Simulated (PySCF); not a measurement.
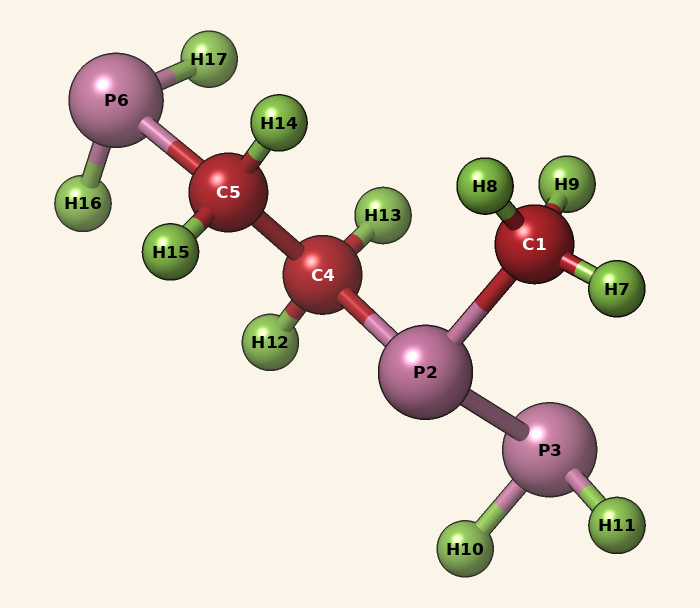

The computed structure is the end point of a GFN2-xTB optimisation. No frequency run is at hand to confirm it as a minimum. Properties computed with B3LYP/pcJ-1 indirect spin-spin coupling, non-relativistic, gas phase (PySCF 2.14.0). Isotopes: 13C, 1H, 31P.

Give the spin–spin coupling constants of these pairs, with the number of bonds between them: C1/P3, P2/H10, P2/H13, P3/H7, P3/C5, P3/H13.

```csv
pair,bonds apart,J (Hz)
"C1, P3",2,21.0
"P2, H10",2,12.3
"P2, H13",2,−1.9
"P3, H7",3,3.0
"P3, C5",3,9.2
"P3, H13",3,7.1
```

The geometry is semi-empirical. Around P such bond lengths and angles can be off by a tenth of an ångström or more and by several degrees, and values that hang on the shape move with them.

Run time: the B3LYP/pcJ-1 indirect spin-spin coupling run behind this (17 atoms in its input) took 1.7 min (wall time) on one thread of Arm Neoverse V2, with a peak memory of 1.2 GiB. The host was shared with other jobs, which can slow a run.
